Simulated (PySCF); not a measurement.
# SiNH5O3: geometry relaxation

The run: geometry relaxation of SiNH5O3. Method and program: PBE0-D3(BJ)/def2-SVP geometry optimisation, gas phase (PySCF 2.14.0).

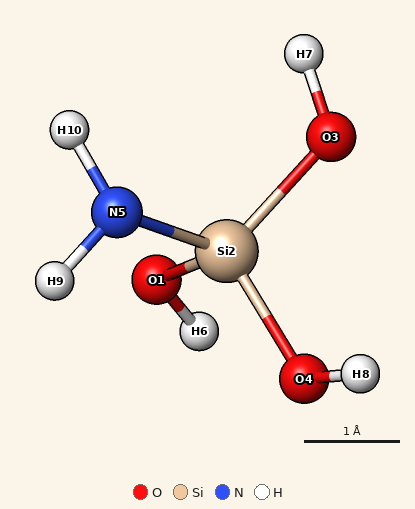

Fig. 1: The structure as given in the input (ball-and-stick view, seen at a tilt; atoms are numbered from 1 in the order of the input).

Key numbers:

```tsv
quantity	value
outcome	converged
total energy	−572.372765 hartree
dipole moment	1.17 D
point group	C1
hardware	1 CPU thread, shared host
wall time	59 s
peak memory	0.51 GiB
```

Input file:
```
{"job": {"xc": "PBE0", "basis": "def2-SVP", "d3": "d3bj", "grid": 2, "kind": "geom"}, "charge": 0, "multiplicity": 1}
O      0.620097    -0.289013     1.572459
Si    -0.126715    -0.131692     0.131250
O     -1.514034     0.722345     0.235546
O     -0.533245    -1.624190    -0.358327
N      0.912465     0.631540    -1.016566
H      0.315810    -0.964613     2.172282
H     -1.482616     1.630769     0.516622
H     -1.091936    -1.697850    -1.125932
H      1.746617     0.126610    -1.267270
H      1.153557     1.596093    -0.860063
```

The first line tells a small driver script what to run in PySCF; the rest is the geometry in Å.

Command:
```bash
OMP_NUM_THREADS=1 python <driver script> task.json out
```

The program's output:
```
step   0  E = -572.36911564  max force = 0.017573
step   1  E = -572.37120020  max force = 0.001585
step   2  E = -572.37129543  max force = 0.000912
step   3  E = -572.37148136  max force = 0.002520
step   4  E = -572.37168436  max force = 0.003827
step   5  E = -572.37196466  max force = 0.003818
step   6  E = -572.37218973  max force = 0.001971
step   7  E = -572.37249627  max force = 0.001912
step   8  E = -572.37257526  max force = 0.001813
step   9  E = -572.37270340  max force = 0.000778
step  10  E = -572.37273923  max force = 0.000818
step  11  E = -572.37275826  max force = 0.000779
step  12  E = -572.37276468  max force = 0.000312
optimisation converged
```

Trajectory as extended XYZ (Å, eV, eV/Å), 13 frames, from step=0 to step=12:
```
10
Properties=species:S:1:pos:R:3:forces:R:3 step=0 energy=-15574.95695
O     0.6201   -0.2890    1.5725    0.5733   0.2120   0.4262
Si   -0.1267   -0.1317    0.1313    0.5330   0.5254  -0.6717
O    -1.5140    0.7224    0.2356   -0.6862   0.0719  -0.0079
O    -0.5333   -1.6242   -0.3583    0.0985  -0.9036   0.0961
N     0.9125    0.6315   -1.0166   -0.4474  -0.2408   0.2226
H     0.3158   -0.9646    2.1723   -0.2138  -0.2703   0.2236
H    -1.4826    1.6308    0.5166    0.0062   0.4191   0.1451
H    -1.0919   -1.6979   -1.1259   -0.2635  -0.0044  -0.3465
H     1.7466    0.1266   -1.2673    0.3456  -0.2232  -0.0861
H     1.1536    1.5961   -0.8601    0.0543   0.4140  -0.0013
10
Properties=species:S:1:pos:R:3:forces:R:3 step=1 energy=-15575.01368
O     0.6405   -0.3083    1.5737    0.0179  -0.0279  -0.0202
Si   -0.1096   -0.1327    0.1072   -0.0385  -0.0097   0.0815
O    -1.5124    0.7427    0.2401    0.0415   0.0001  -0.0601
O    -0.5184   -1.6548   -0.3831   -0.0379   0.0139   0.0021
N     0.9409    0.6182   -1.0216    0.0581   0.0369   0.0432
H     0.2428   -0.9466    2.1744   -0.0233   0.0356  -0.0493
H    -1.4545    1.6466    0.5602    0.0253  -0.0510   0.0151
H    -1.0938   -1.7064   -1.1521    0.0280   0.0245   0.0245
H     1.8120    0.1342   -1.2199   -0.0224   0.0159   0.0054
H     1.1222    1.6137   -0.9373   -0.0486  -0.0384  -0.0423
10
Properties=species:S:1:pos:R:3:forces:R:3 step=2 energy=-15575.01627
O     0.6392   -0.3108    1.5763    0.0384  -0.0045  -0.0151
Si   -0.1070   -0.1348    0.1095   -0.0040   0.0046   0.0078
O    -1.5069    0.7425    0.2341   -0.0085   0.0111  -0.0448
O    -0.5207   -1.6552   -0.3792   -0.0138  -0.0141   0.0190
N     0.9433    0.6159   -1.0195    0.0382  -0.0150   0.0469
H     0.2288   -0.9438    2.1728   -0.0271  -0.0004  -0.0009
H    -1.4435    1.6421    0.5631    0.0096  -0.0041   0.0301
H    -1.0927   -1.7008   -1.1502    0.0041   0.0108  -0.0080
H     1.8173    0.1377   -1.2155    0.0019   0.0127   0.0010
H     1.1119    1.6137   -0.9498   -0.0389  -0.0011  -0.0361
10
Properties=species:S:1:pos:R:3:forces:R:3 step=3 energy=-15575.02133
O     0.6326   -0.3188    1.5839    0.0331   0.0139   0.0194
Si   -0.1008   -0.1399    0.1135    0.0541   0.0363  -0.1296
O    -1.4918    0.7503    0.2152   -0.0622   0.0515  -0.0060
O    -0.5291   -1.6574   -0.3688    0.0054  -0.0453   0.0277
N     0.9557    0.6044   -1.0126    0.0134  -0.1015   0.0535
H     0.1848   -0.9330    2.1724   -0.0045  -0.0370   0.0593
H    -1.4159    1.6336    0.5822   -0.0209   0.0419   0.0450
H    -1.0874   -1.6890   -1.1497   -0.0201  -0.0189  -0.0453
H     1.8424    0.1471   -1.1957    0.0310   0.0126   0.0012
H     1.0792    1.6092   -0.9988   -0.0291   0.0464  -0.0253
10
Properties=species:S:1:pos:R:3:forces:R:3 step=4 energy=-15575.02685
O     0.6192   -0.3273    1.5934   -0.0033   0.0294   0.0357
Si   -0.0952   -0.1437    0.1149    0.0739   0.0427  -0.1968
O    -1.4724    0.7703    0.1896   -0.0655   0.0751   0.0203
O    -0.5437   -1.6587   -0.3582    0.0033  -0.0433   0.0260
N     0.9769    0.5855   -1.0026    0.0138  -0.1447   0.0541
H     0.1306   -0.9163    2.1757    0.0283  -0.0570   0.0869
H    -1.3882    1.6250    0.6173   -0.0407   0.0588   0.0489
H    -1.0779   -1.6792   -1.1561   -0.0243  -0.0431  -0.0585
H     1.8824    0.1588   -1.1592    0.0461   0.0094   0.0025
H     1.0379    1.5922   -1.0732   -0.0317   0.0728  -0.0191
10
Properties=species:S:1:pos:R:3:forces:R:3 step=5 energy=-15575.03448
O     0.5842   -0.3372    1.6116   -0.0738   0.0708   0.0275
Si   -0.0884   -0.1439    0.1141    0.0525   0.0213  -0.1963
O    -1.4314    0.8255    0.1389   -0.0451   0.0684   0.0572
O    -0.5791   -1.6535   -0.3419   -0.0183  -0.0143   0.0102
N     1.0243    0.5495   -0.9774    0.0662  -0.1394   0.0514
H     0.0360   -0.8832    2.1838    0.0824  -0.0815   0.0894
H    -1.3563    1.6043    0.6952   -0.0476   0.0619   0.0259
H    -1.0532   -1.6663   -1.1775   -0.0154  -0.0709  -0.0512
H     1.9640    0.1872   -1.0705    0.0490  -0.0133  -0.0043
H     0.9694    1.5239   -1.2347   -0.0497   0.0970  -0.0097
10
Properties=species:S:1:pos:R:3:forces:R:3 step=6 energy=-15575.04060
O     0.5758   -0.3316    1.6113   -0.0781   0.0525   0.0117
Si   -0.0929   -0.1407    0.1103    0.0233   0.0027  -0.1014
O    -1.4308    0.8390    0.1330   -0.0052   0.0363   0.0305
O    -0.5878   -1.6517   -0.3417   -0.0235   0.0241   0.0075
N     1.0319    0.5453   -0.9723    0.0475  -0.0765   0.0223
H     0.0448   -0.8903    2.1878    0.0743  -0.0601   0.0416
H    -1.3621    1.6098    0.7020   -0.0280   0.0288   0.0123
H    -1.0495   -1.6770   -1.1844    0.0023  -0.0497  -0.0231
H     1.9756    0.1893   -1.0544    0.0172  -0.0005   0.0014
H     0.9646    1.5144   -1.2498   -0.0297   0.0424  -0.0028
10
Properties=species:S:1:pos:R:3:forces:R:3 step=7 energy=-15575.04894
O     0.5485   -0.3156    1.6137   -0.0571   0.0315  -0.0079
Si   -0.1053   -0.1292    0.1035   -0.0226  -0.0402   0.0983
O    -1.4262    0.8783    0.1097    0.0498  -0.0221  -0.0143
O    -0.6140   -1.6417   -0.3353   -0.0340   0.0521  -0.0011
N     1.0516    0.5352   -0.9553   -0.0116   0.0458  -0.0442
H     0.0715   -0.9211    2.1904    0.0351  -0.0207  -0.0540
H    -1.3782    1.6216    0.7175    0.0120  -0.0267  -0.0151
H    -1.0325   -1.7031   -1.1989    0.0286   0.0012   0.0235
H     2.0059    0.2021   -1.0019   -0.0143   0.0039   0.0077
H     0.9484    1.4799   -1.3018    0.0140  -0.0247   0.0070
10
Properties=species:S:1:pos:R:3:forces:R:3 step=8 energy=-15575.05109
O     0.5405   -0.3084    1.6155   -0.0284   0.0272   0.0013
Si   -0.1103   -0.1249    0.1042   -0.0133  -0.0321   0.0932
O    -1.4288    0.8849    0.1041    0.0434  -0.0204  -0.0195
O    -0.6198   -1.6381   -0.3295   -0.0258   0.0305   0.0051
N     1.0512    0.5365   -0.9521   -0.0300   0.0514  -0.0453
H     0.0933   -0.9443    2.1826    0.0111  -0.0161  -0.0578
H    -1.3840    1.6280    0.7123    0.0149  -0.0277  -0.0110
H    -1.0250   -1.7120   -1.1981    0.0257   0.0144   0.0187
H     2.0069    0.2063   -0.9914   -0.0160   0.0077   0.0091
H     0.9456    1.4785   -1.3059    0.0184  -0.0348   0.0061
10
Properties=species:S:1:pos:R:3:forces:R:3 step=9 energy=-15575.05458
O     0.5144   -0.2939    1.6264    0.0250   0.0337   0.0332
Si   -0.1187   -0.1135    0.1096    0.0032   0.0015   0.0301
O    -1.4245    0.9096    0.0827   -0.0019  -0.0078  -0.0018
O    -0.6372   -1.6266   -0.3102   -0.0118  -0.0292   0.0116
N     1.0551    0.5374   -0.9396   -0.0222   0.0242  -0.0311
H     0.1247   -0.9960    2.1556   -0.0197  -0.0192  -0.0400
H    -1.3941    1.6327    0.7149    0.0102  -0.0103  -0.0058
H    -0.9956   -1.7245   -1.1961    0.0124   0.0211  -0.0041
H     2.0185    0.2298   -0.9494   -0.0065  -0.0022   0.0024
H     0.9271    1.4516   -1.3524    0.0113  -0.0118   0.0055
10
Properties=species:S:1:pos:R:3:forces:R:3 step=10 energy=-15575.05556
O     0.5134   -0.2891    1.6302    0.0362   0.0181   0.0404
Si   -0.1211   -0.1114    0.1145    0.0122   0.0240  -0.0381
O    -1.4325    0.9029    0.0873   -0.0099   0.0077   0.0023
O    -0.6323   -1.6270   -0.3032   -0.0004  -0.0421   0.0182
N     1.0447    0.5433   -0.9431   -0.0203  -0.0083  -0.0049
H     0.1481   -1.0199    2.1372   -0.0229  -0.0183  -0.0083
H    -1.3971    1.6373    0.7055   -0.0005   0.0023   0.0080
H    -0.9848   -1.7261   -1.1911    0.0053   0.0139  -0.0165
H     2.0067    0.2310   -0.9563    0.0001   0.0063   0.0015
H     0.9245    1.4655   -1.3395    0.0001  -0.0036  -0.0025
10
Properties=species:S:1:pos:R:3:forces:R:3 step=11 energy=-15575.05607
O     0.5110   -0.2876    1.6347    0.0228   0.0093   0.0231
Si   -0.1206   -0.1093    0.1172    0.0046   0.0238  -0.0401
O    -1.4317    0.9054    0.0882   -0.0109   0.0053   0.0068
O    -0.6306   -1.6264   -0.2987   -0.0025  -0.0281   0.0107
N     1.0427    0.5446   -0.9431   -0.0030  -0.0173   0.0053
H     0.1469   -1.0289    2.1278   -0.0089  -0.0111   0.0050
H    -1.3985    1.6341    0.7134   -0.0040   0.0048   0.0070
H    -0.9715   -1.7240   -1.1914    0.0038   0.0021  -0.0139
H     2.0067    0.2390   -0.9528    0.0032   0.0016  -0.0023
H     0.9153    1.4593   -1.3537   -0.0051   0.0096  -0.0016
10
Properties=species:S:1:pos:R:3:forces:R:3 step=12 energy=-15575.05625
O     0.5138   -0.2876    1.6355    0.0041  -0.0017   0.0027
Si   -0.1201   -0.1088    0.1181   -0.0010   0.0082  -0.0160
O    -1.4339    0.9030    0.0939   -0.0009   0.0010   0.0031
O    -0.6262   -1.6279   -0.2984   -0.0049  -0.0042   0.0031
N     1.0387    0.5470   -0.9455    0.0014  -0.0091   0.0028
H     0.1484   -1.0318    2.1238    0.0025  -0.0003   0.0071
H    -1.4005    1.6310    0.7201   -0.0040   0.0004   0.0053
H    -0.9628   -1.7232   -1.1932    0.0054  -0.0039  -0.0055
H     2.0033    0.2428   -0.9580    0.0014   0.0016  -0.0026
H     0.9091    1.4620   -1.3548   -0.0041   0.0079   0.0001
```

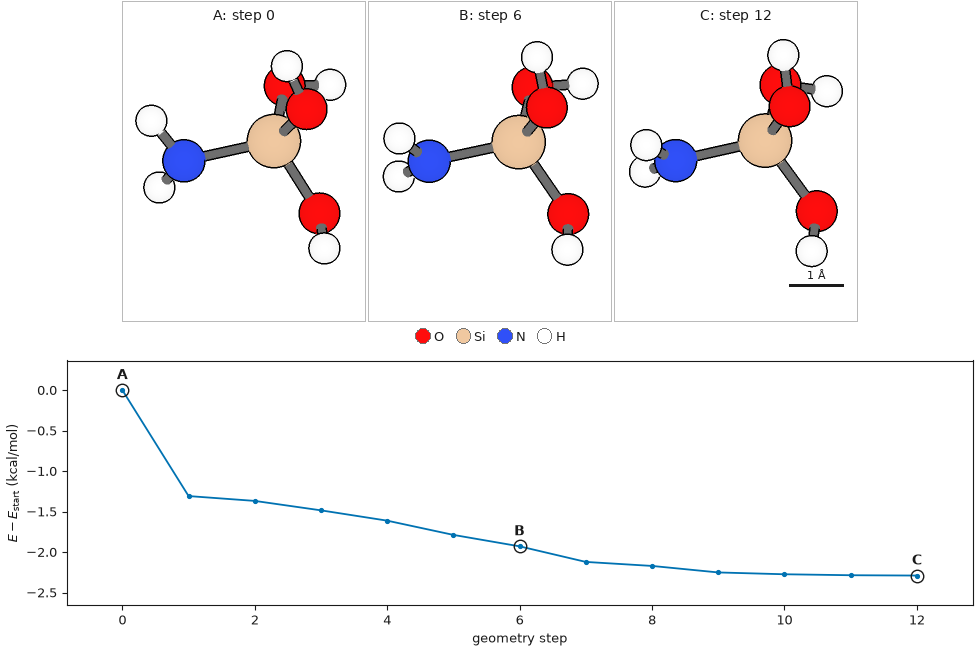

Fig. 2: Frames of the relaxation (ball-and-stick view, seen at a tilt) above the curves, on which the letters mark them (steps are counted from 0).

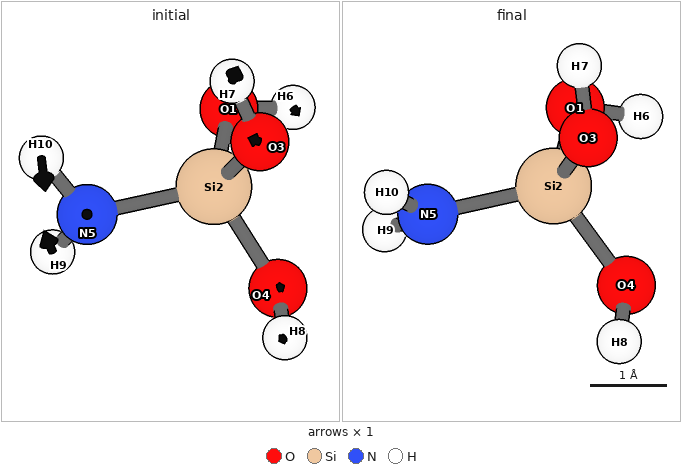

Fig. 3: Before (left) and after (right) the relaxation, at one scale (ball-and-stick view, seen at a tilt). The black arrows give the displacements, at true length. After 12 geometry steps the energy has fallen by 2.29 kcal/mol. Largest force component: 0.9 eV/Å at the start, 0.016 eV/Å at the end. H10 moves most after the best rigid fit: 0.59 Å. Largest moves by element: H 0.59 Å, O 0.19 Å, N 0.11 Å, Si 0.02 Å. Among the contacts that change: Si2–O4 1.623 → 1.654 Å, Si2–O3 1.632 → 1.658 Å, O1–Si2 1.631 → 1.654 Å, Si2–N5 1.726 → 1.704 Å. Among the angles that change: Si2–N5–H9 116.3° → 122.7°, Si2–O1–H6 118.6° → 113.8°, H9–N5–H10 108.7° → 112.9°. (Atoms are counted from 1 in the order of the input.)

Hardware: one thread of Arm Neoverse V1. The machine was shared with other jobs.
